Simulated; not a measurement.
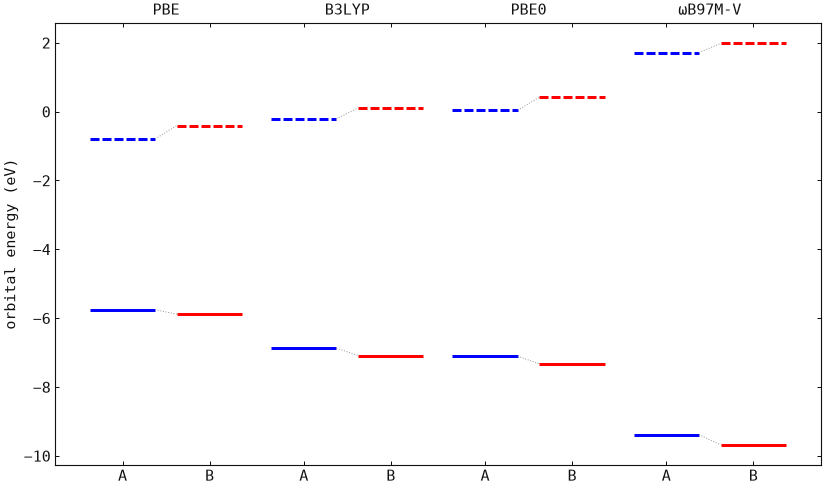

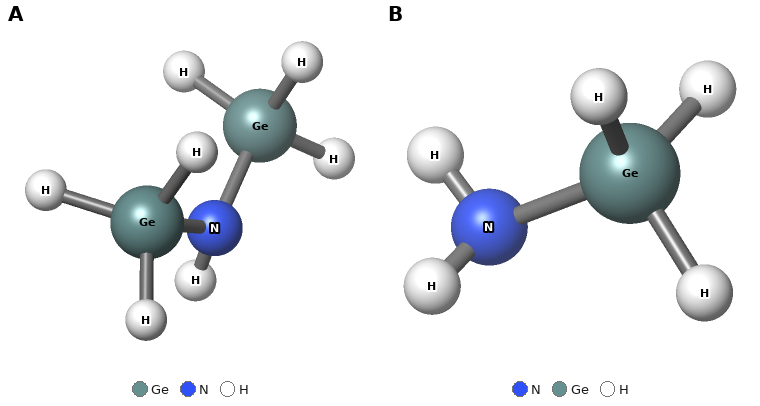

One change: A, Ge₂NH₇ (SMILES [GeH3][NH][GeH3]), becomes B, GeNH₅ (SMILES [NH2][GeH3]). GeH₃ on N is replaced by H. HOMO (solid) and LUMO (dashed) computed in def2-TZVPP at PBE0-D4/def2-TZVP geometries, both minima by their frequencies, gas phase. Empty levels above zero depend strongly on the basis.

Question: What does the change do to HOMO and LUMO?

Answer: PBE: the HOMO falls by 0.13 eV, the LUMO rises by 0.39 eV, and the separation goes from 4.96 to 5.48 eV. B3LYP: the HOMO falls by 0.21 eV, the LUMO rises by 0.32 eV, and the separation goes from 6.67 to 7.19 eV. PBE0: the HOMO falls by 0.22 eV, the LUMO rises by 0.38 eV, and the separation goes from 7.15 to 7.75 eV. ωB97M-V: the HOMO falls by 0.29 eV, the LUMO rises by 0.27 eV, and the separation goes from 11.10 to 11.66 eV.

Question: Do the functionals agree on the effect?

Answer: They agree on the direction for both levels; the HOMO shift lies between −0.29 and −0.13 eV and the LUMO shift between 0.27 and 0.39 eV, while the separations themselves differ by up to 6.2 eV between functionals.
